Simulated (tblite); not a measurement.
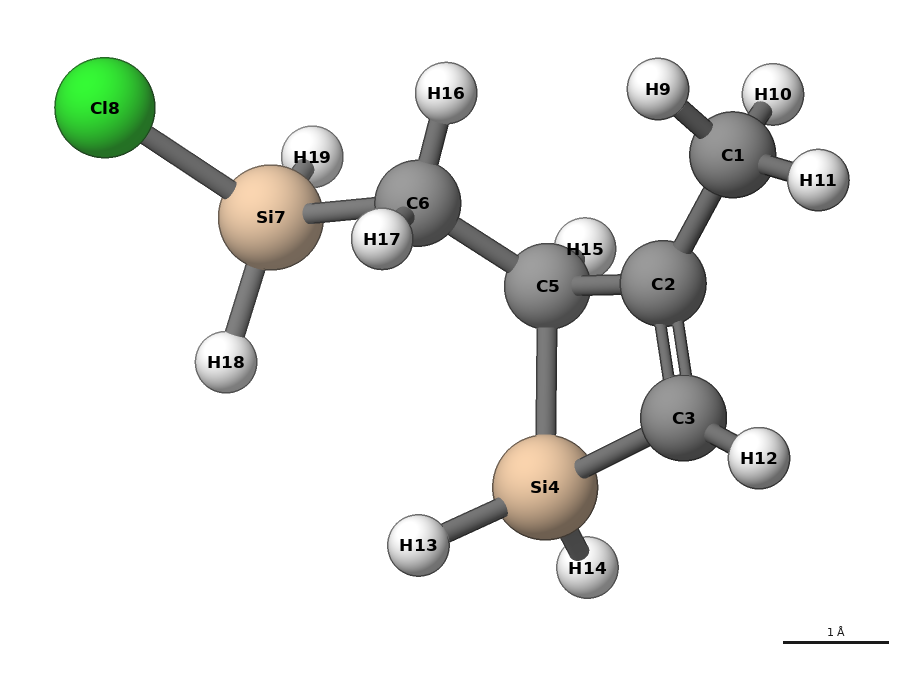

Numbered structure. The computed structure is the end point of a GFN2-xTB optimisation. A GFN2-xTB frequency run at this geometry shows a minimum.

**How are the neighbours of atom 2 arranged?**

C2 has 3 neighbours (C1 at 1.48, C3 at 1.34, C5 at 1.52 Å); the arrangement is trigonal planar.

**Describe the coordination of atom 7.**

Si7 has 4 neighbours (C6 at 1.90, Cl8 at 2.02, H18 at 1.46, H19 at 1.46 Å); the arrangement is tetrahedral.

**What is the geometry at C6?**

C6 has 4 neighbours (C5 at 1.53, Si7 at 1.90, H16 at 1.10, H17 at 1.09 Å); the arrangement is tetrahedral.

**How are the neighbours of atom 1 arranged?**

C1 has 4 neighbours (C2 at 1.48, H9 at 1.09, H10 at 1.09, H11 at 1.09 Å); the arrangement is tetrahedral.

**What is the dihedral angle C5–C6–Si7–Cl8?**

178° in size, that is anti.

The GFN2-xTB harmonic vibrations run behind this (19 atoms in its input) took 2.8 s (wall time) on one thread of Intel Xeon at 2.7 GHz, with a peak memory of 0.18 GiB. The host was shared with other jobs, which can slow a run.
